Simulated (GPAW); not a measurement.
## Li/Pd(110): work function by functional and basis

How far do functional and basis move the work function of Li/Pd(110)?

Method: GPAW, PAW setups; slab in vacuum, relaxation, in the first sound run; inputs show where later runs differ, in GPAW 26.7.0.

## Step 1: Starting point

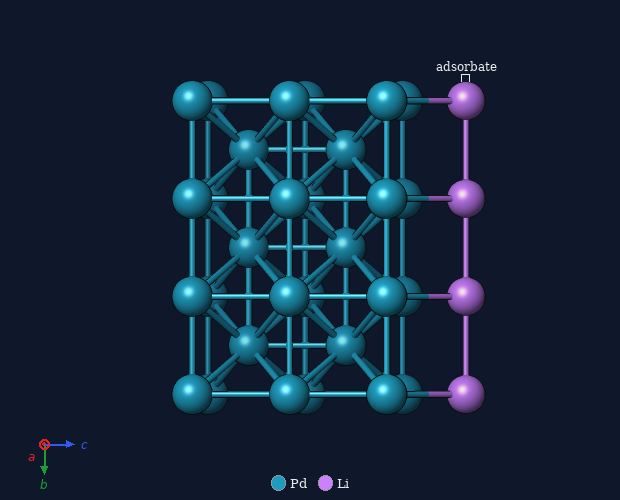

The cell as given, from the side, with the c axis across the page (palladium blue, lithium purple). 1×3×1 cells are drawn. Some periodic images of atoms are drawn too.

The cell holds 6 atoms: 5 Pd and 1 Li. Cell: a = 3.890 Å, b = 2.751 Å, c = 23.520 Å, α = 90.0°, β = 90.0°, γ = 90.0°. Vacuum lies along c.

Coordinates:

```cif
data_structure
_symmetry_space_group_name_H-M 'P 1'
_symmetry_Int_Tables_number 1
_cell_length_a 3.8900
_cell_length_b 2.7506
_cell_length_c 23.5203
_cell_angle_alpha 90.000
_cell_angle_beta 90.000
_cell_angle_gamma 90.000
_cell_volume 251.67
loop_
_atom_site_label
_atom_site_type_symbol
_atom_site_fract_x
_atom_site_fract_y
_atom_site_fract_z
_atom_site_occupancy
Pd1 Pd 0.00000 0.00000 0.34013 1
Pd2 Pd 0.50000 0.50000 0.39860 1
Pd3 Pd 0.00000 0.00000 0.45708 1
Pd4 Pd 0.50000 0.50000 0.51555 1
Pd5 Pd 0.00000 0.00000 0.57403 1
Li6 Li 0.50000 0.00000 0.65987 1
```

## Step 2: Relaxation

The atoms are relaxed first, since the surface dipole, and with it the work function, follows the positions of the outer layers. The lowest 3 atoms are held at bulk positions and keep their forces.

Contents of run.py:

```python
import json
import numpy as np
from ase import Atoms
from ase.constraints import FixAtoms
from ase.optimize import BFGS
from gpaw import GPAW, PW

slab = Atoms(
    ['Pd', 'Pd', 'Pd', 'Pd', 'Pd', 'Li'],
    positions=[
        [0.00000, 0.00000, 8.00000],
        [1.94500, 1.37532, 9.37532],
        [0.00000, 0.00000, 10.75065],
        [1.94500, 1.37532, 12.12597],
        [0.00000, 0.00000, 13.50129],
        [1.94500, 0.00000, 15.52035]],
    cell=[[3.89, 0.0, 0.0], [0.0, 2.75065, 0.0], [0.0, 0.0, 23.52035]],
    pbc=[True, True, False])

slab.calc = GPAW(mode=PW(400), xc='PBE', kpts={'size': (8, 11, 1), 'gamma': True},
                 occupations={'name': 'fermi-dirac', 'width': 0.1}, nbands='300%',
                 convergence={'density': 1e-05}, maxiter=200,
                 poissonsolver={'dipolelayer': 'xy'},
                 symmetry={'tolerance': 1e-3, 'extra_ids': [1, 1, 1, 0, 0, 0]}, txt='slab.txt')
result = {}
slab.set_constraint(FixAtoms([0, 1, 2]))
path = []
opt = BFGS(slab, maxstep=0.2)
opt.attach(lambda: path.append((slab.get_potential_energy(), slab.positions.tolist(), slab.get_forces().tolist())))
result['relaxed'] = bool(opt.run(fmax=0.03, steps=40))
result['path'] = path
energy = slab.get_potential_energy()
fermi = slab.calc.get_fermi_level()
v = slab.calc.get_electrostatic_potential().mean((0, 1)) - fermi
n = slab.calc.get_pseudo_density().mean((0, 1))
L = slab.cell[2, 2]
z = np.arange(len(v)) * L / len(v)
low, high = slab.positions[:, 2].min(), slab.positions[:, 2].max()
below, above = np.interp([low - 5.8, high + 5.8], z, v)
slopes = [np.interp(x, z, np.gradient(v, z)) for x in (low - 5.8, high + 5.8)]
eps = np.array([[slab.calc.get_eigenvalues(k, s) for k in range(len(slab.calc.get_ibz_k_points()))]
                for s in range(slab.calc.get_number_of_spins())]) - fermi
top, bottom = eps[eps < 0].max(), eps[eps > 0].min()
dipole = slab.get_dipole_moment()[2]
print(f'energy {energy:.4f} eV, Fermi level {fermi:.4f} eV, dipole {dipole:.5f} e A')
print(f'potential 5.8 A off the faces, from the Fermi level: lower {below:.4f} eV, upper {above:.4f} eV')
print(f'slope of the potential there: lower {slopes[0]:.5f}, upper {slopes[1]:.5f} eV/A')
print(f'nearest levels on the mesh: {top:.4f} and {bottom:.4f} eV')
print('magnetic moment', round(slab.get_magnetic_moment(), 3))
result.update(energy=energy, fermi=fermi, dipole=dipole, below=below, above=above, slopes=slopes, edges=[top, bottom],
              z=z.tolist(), v=v.tolist(), n=n.tolist(), positions=slab.positions.tolist(),
              forces=slab.get_forces(apply_constraint=False).tolist(), moments=slab.get_magnetic_moments().tolist())
json.dump(result, open('result.json', 'w'))
```

Command:

```console
$ OMP_NUM_THREADS=1 OPENBLAS_NUM_THREADS=1 python run.py
```

What it wrote:

```text
Step          Energy          fmax
BFGS:    0      -19.712901        0.821404
BFGS:    1      -19.737320        0.812498
BFGS:    2      -19.989661        0.491636
BFGS:    3      -20.010018        0.256831
BFGS:    4      -20.012257        0.274644
BFGS:    5      -20.030922        0.324902
BFGS:    6      -20.054144        0.308880
BFGS:    7      -20.071045        0.189833
BFGS:    8      -20.080468        0.053321
BFGS:    9      -20.080652        0.045294
BFGS:   10      -20.080720        0.036662
BFGS:   11      -20.080857        0.014962
energy -19.9237 eV, Fermi level 0.3527 eV, dipole 0.11794 e A
potential 5.8 A off the faces, from the Fermi level: lower 4.8643 eV, upper 2.8682 eV
slope of the potential there: lower -0.00005, upper 0.00042 eV/A
nearest levels on the mesh: -0.0027 and 0.0004 eV
magnetic moment 0.0
```

Run time: 2.4 h. Hardware: 1 thread of Arm Neoverse V1, shared host; peak memory 0.49 GiB.

Step by step:

```
step  energy less that of the first step (eV)  largest force (eV/Å)
   1                                   0.0000                0.8214
   2                                  -0.0246                0.8125
   3                                  -0.2800                0.4916
   4                                  -0.3021                0.2568
   5                                  -0.3042                0.2746
   6                                  -0.3224                0.3249
   7                                  -0.3452                0.3089
   8                                  -0.3626                0.1898
   9                                  -0.3732                0.0533
  10                                  -0.3734                0.0453
  11                                  -0.3734                0.0367
  12                                  -0.3736                0.0150
```

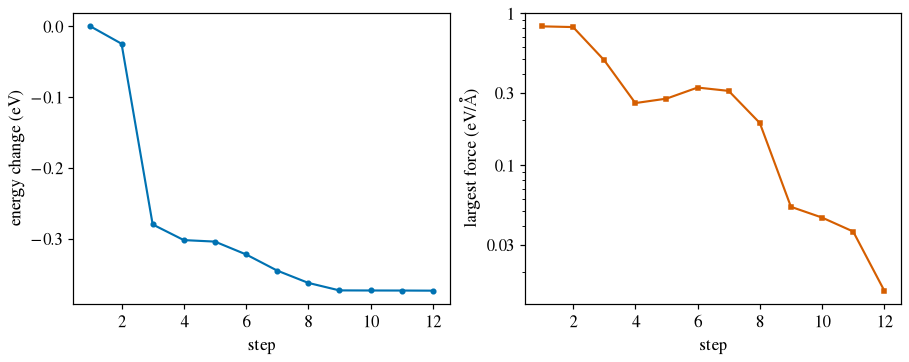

Energy and largest force along the relaxation.

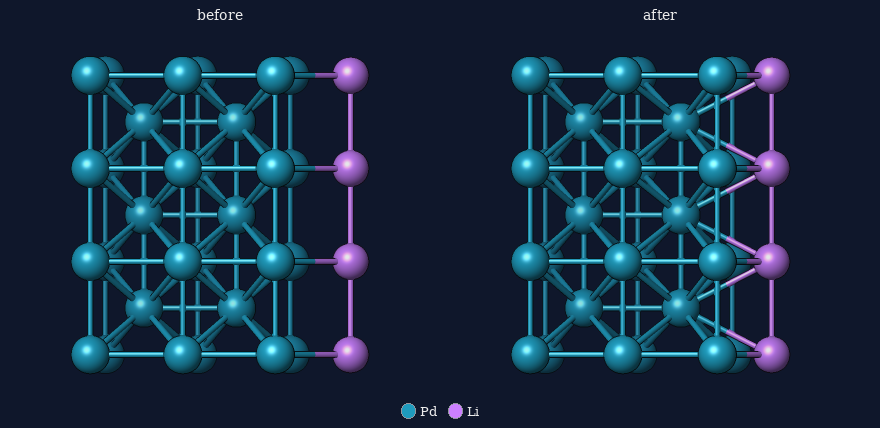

Before and after, at one scale.

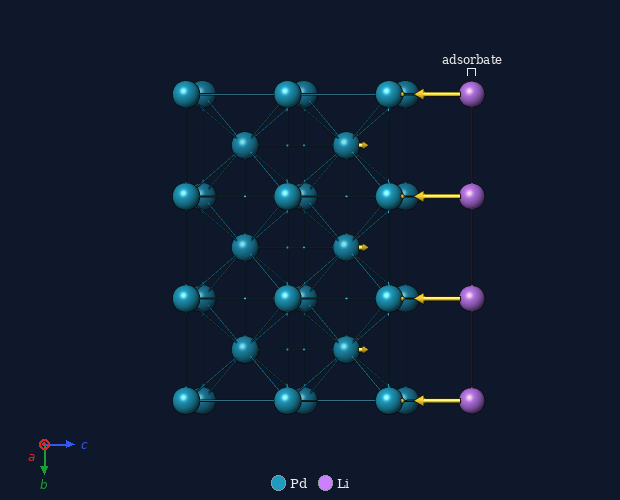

Displacements in the relaxation, exaggerated; the longest in the cell stands for 0.56 Å. 1×3×1 cells are drawn. Some periodic images of atoms are drawn too.

The atoms that moved most (Å):

```
atom     dx     dy      dz  length
 Li6  0.000  0.000  -0.564   0.564
 Pd4  0.000  0.000   0.134   0.134
 Pd5  0.000  0.000   0.058   0.058
```

The relaxed structure:

```xyz
6
Lattice="3.8900 0.0000 0.0000 0.0000 2.7506 0.0000 0.0000 0.0000 23.5203" Properties=species:S:1:pos:R:3
Pd    0.0000    0.0000    8.0000
Pd    1.9450    1.3753    9.3753
Pd    0.0000    0.0000   10.7507
Pd    1.9450    1.3753   12.2598
Pd    0.0000    0.0000   13.5591
Li    1.9450    0.0000   14.9562
```

Numbers from this step:

- dipole along the normal: 0.1179 e·Å
- levels nearest the Fermi level on the mesh: -0.002746, 4.25e-4 eV from the Fermi level
- upper work function: 2.868 eV
- lower work function: 4.864 eV

The electrostatic potential energy of an electron (without an applied field's), less the Fermi level, planar mean oscillates, so the rows of the table below give means over windows of 1.42 Å about each position, cut where the curve ends. Its maxima inside the range that stand out by 2 % of the span (Å: eV): 2.4: 4.86, 8.7: -5.54, 10.1: -5.83, 11.6: -4.01, 12.9: -6.93, 14.6: -1.06. Its minima: 8.0: -12.5, 9.3: -13.2, 10.7: -13.0, 12.3: -13.3, 13.5: -13.2, 14.9: -1.52.

Table of electrostatic potential energy of an electron (without an applied field's), less the Fermi level, planar mean by z; means over each step:

| z (Å) | electrostatic potential energy of an electron (without an applied field's), less the Fermi level, planar mean (eV) |
| --- | --- |
| 0.71 | 4.73 |
| 2.13 | 4.86 |
| 3.55 | 4.86 |
| 4.97 | 4.85 |
| 6.39 | 4.10 |
| 7.81 | -7.07 |
| 9.23 | -9.25 |
| 10.65 | -9.07 |
| 12.07 | -8.85 |
| 13.49 | -9.17 |
| 14.91 | -1.05 |
| 16.33 | 2.06 |
| 17.75 | 2.80 |
| 19.17 | 2.86 |
| 20.59 | 2.87 |
| 22.01 | 2.87 |

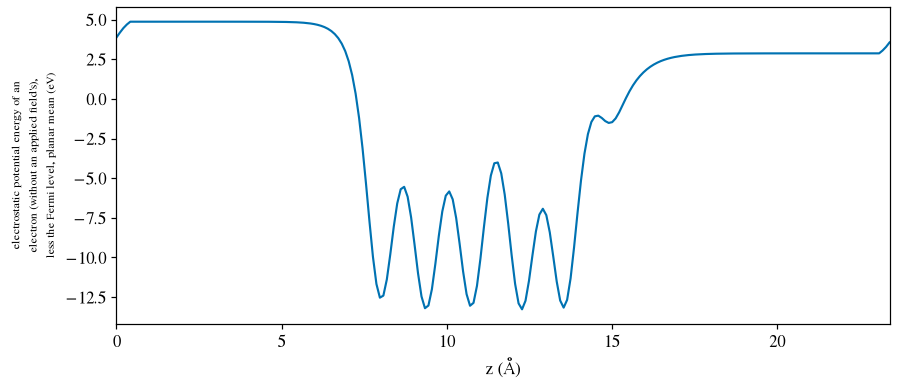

Electrostatic potential energy of an electron (without an applied field's), less the Fermi level, planar mean against z.

The pseudo valence density, planar mean oscillates, so the rows of the table below give means over windows of 1.47 Å about each position, cut where the curve ends. Its maxima inside the range that stand out by 2 % of the span (Å: e/Å³): 8.0: 1.73, 9.5: 1.71, 10.7: 1.75, 12.2: 1.70, 13.7: 1.67. Its minima: 8.6: 0.577, 10.1: 0.552, 11.6: 0.460, 12.8: 0.661.

Table of pseudo valence density, planar mean by z; means over each step:

```
z (Å)  pseudo valence density, planar mean (e/Å³)
 3.68                                      2.6e-5
 5.15                                     0.00110
 6.62                                      0.0706
 8.09                                        1.00
 9.55                                        1.06
11.03                                        1.01
12.50                                        1.10
13.97                                       0.857
15.44                                      0.0430
16.91                                     0.00502
18.38                                      4.0e-4
19.85                                      2.6e-5
```

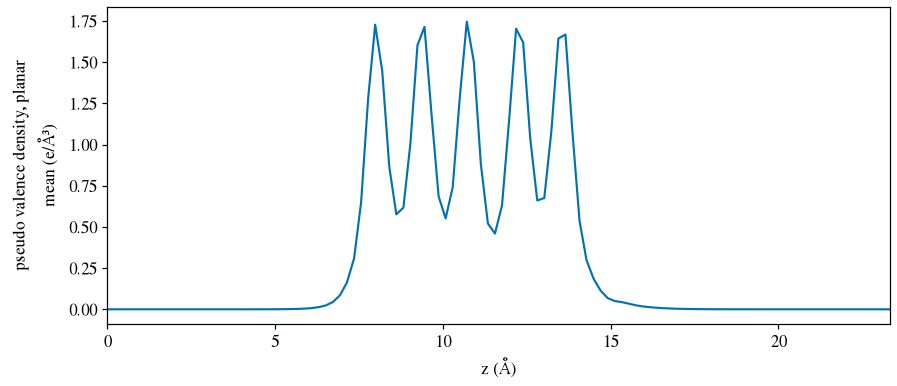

Pseudo valence density, planar mean, plotted against z.

The relaxation lowered the energy of the cell by 0.374 eV (energies extrapolated to zero smearing; the optimiser's log prints free energies). The largest force left on a free atom is 0.015 eV/Å.

## Step 3: Plane waves, PBE

With the geometry fixed, the planar mean of the potential gives the vacuum level on each side.

This step: GPAW, PAW setups; slab in vacuum (GPAW 26.7.0).

run.py, as its differences from that of step 2:

```diff
@@ -3,4 +3,2 @@
 from ase import Atoms
-from ase.constraints import FixAtoms
-from ase.optimize import BFGS
 from gpaw import GPAW, PW
@@ -13,5 +11,5 @@
         [0.00000, 0.00000, 10.75065],
-        [1.94500, 1.37532, 12.12597],
-        [0.00000, 0.00000, 13.50129],
-        [1.94500, 0.00000, 15.52035]],
+        [1.94500, 1.37532, 12.25982],
+        [0.00000, 0.00000, 13.55911],
+        [1.94500, 0.00000, 14.95620]],
     cell=[[3.89, 0.0, 0.0], [0.0, 2.75065, 0.0], [0.0, 0.0, 23.52035]],
@@ -23,10 +21,4 @@
                  poissonsolver={'dipolelayer': 'xy'},
-                 symmetry={'tolerance': 1e-3, 'extra_ids': [1, 1, 1, 0, 0, 0]}, txt='slab.txt')
+                 symmetry={'tolerance': 1e-3}, txt='slab.txt')
 result = {}
-slab.set_constraint(FixAtoms([0, 1, 2]))
-path = []
-opt = BFGS(slab, maxstep=0.2)
-opt.attach(lambda: path.append((slab.get_potential_energy(), slab.positions.tolist(), slab.get_forces().tolist())))
-result['relaxed'] = bool(opt.run(fmax=0.03, steps=40))
-result['path'] = path
 energy = slab.get_potential_energy()
```

What it wrote:

```text
energy -19.9237 eV, Fermi level 0.3527 eV, dipole 0.11806 e A
potential 5.8 A off the faces, from the Fermi level: lower 4.8643 eV, upper 2.8682 eV
slope of the potential there: lower -0.00003, upper 0.00044 eV/A
nearest levels on the mesh: -0.0028 and 0.0004 eV
magnetic moment 0.0
```

Run time: 14 min. Hardware: 1 thread; peak memory 0.48 GiB.

This step gave:

| Quantity | Value |
| --- | --- |
| dipole along the normal | 0.1181 e·Å |
| levels nearest the Fermi level on the mesh | -0.002751, 4.18e-4 eV from the Fermi level |

The electrostatic potential energy of an electron (without an applied field's), less the Fermi level, planar mean oscillates, so the rows of the table below give means over windows of 1.42 Å about each position, cut where the curve ends. Its maxima inside the range that stand out by 2 % of the span (Å: eV): 2.4: 4.86, 8.7: -5.54, 10.1: -5.83, 11.6: -4.01, 12.9: -6.93, 14.6: -1.06. Its minima: 8.0: -12.5, 9.3: -13.2, 10.7: -13.0, 12.3: -13.3, 13.5: -13.2, 14.9: -1.52.

Table of electrostatic potential energy of an electron (without an applied field's), less the Fermi level, planar mean by z; means over each step:

(Unchanged from step 2.)

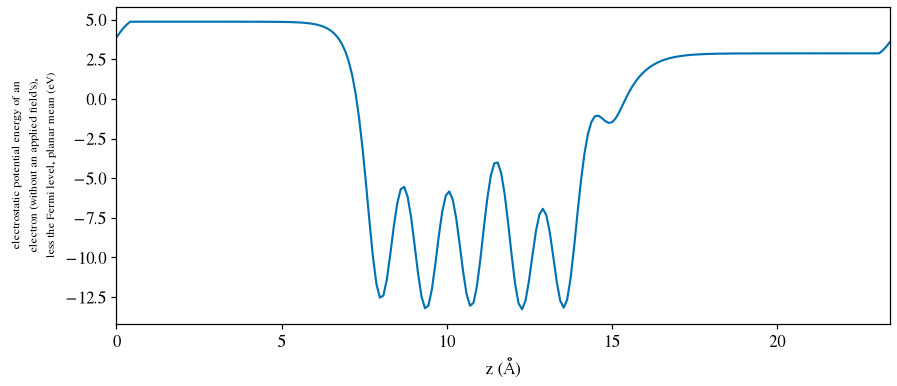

Electrostatic potential energy of an electron (without an applied field's), less the Fermi level, planar mean, plotted against z.

The pseudo valence density, planar mean oscillates, so the rows of the table below give means over windows of 1.47 Å about each position, cut where the curve ends. Its maxima inside the range that stand out by 2 % of the span (Å: e/Å³): 8.0: 1.73, 9.5: 1.71, 10.7: 1.75, 12.2: 1.70, 13.7: 1.67. Its minima: 8.6: 0.577, 10.1: 0.552, 11.6: 0.460, 12.8: 0.661.

Table of pseudo valence density, planar mean by z; means over each step:

(Unchanged from step 2.)

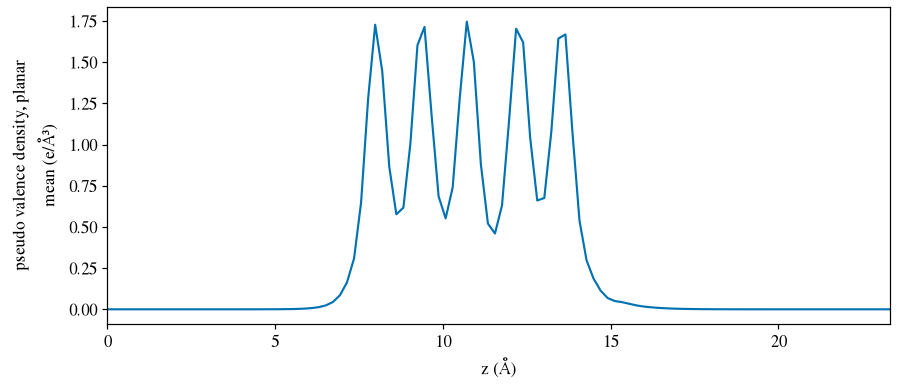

Pseudo valence density, planar mean, plotted against z.

Force by atom:

```
atom  x (eV/Å)  y (eV/Å)  z (eV/Å)   size
 Pd1     0.000     0.000     0.050  0.050
 Pd2     0.000     0.000    -0.310  0.310
 Pd3     0.000     0.000     0.269  0.269
 Pd4     0.000     0.000     0.009  0.009
 Pd5     0.000     0.000    -0.015  0.015
 Li6     0.000     0.000    -0.003  0.003
```

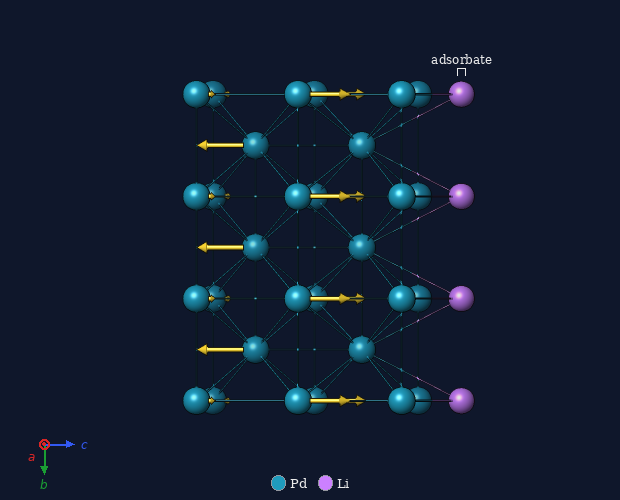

Force as arrows, the longest 0.310 eV/Å. 1×3×1 cells are drawn. Some periodic images of atoms are drawn too.

The potential is flat to 4.4e-4 eV/Å where it is read, so the vacuum is wide enough.

[end of part 1 of 2]

[Logs are printed without paths, hosts, clocks, repeated set-up lines and the standing remarks that a program may print on its own settings, such as how far it seeks lower states.]

[Hosts, paths, dates, database ids (printed as entryN), source tags and the programs' standing remarks are cut or masked in the printed files.]
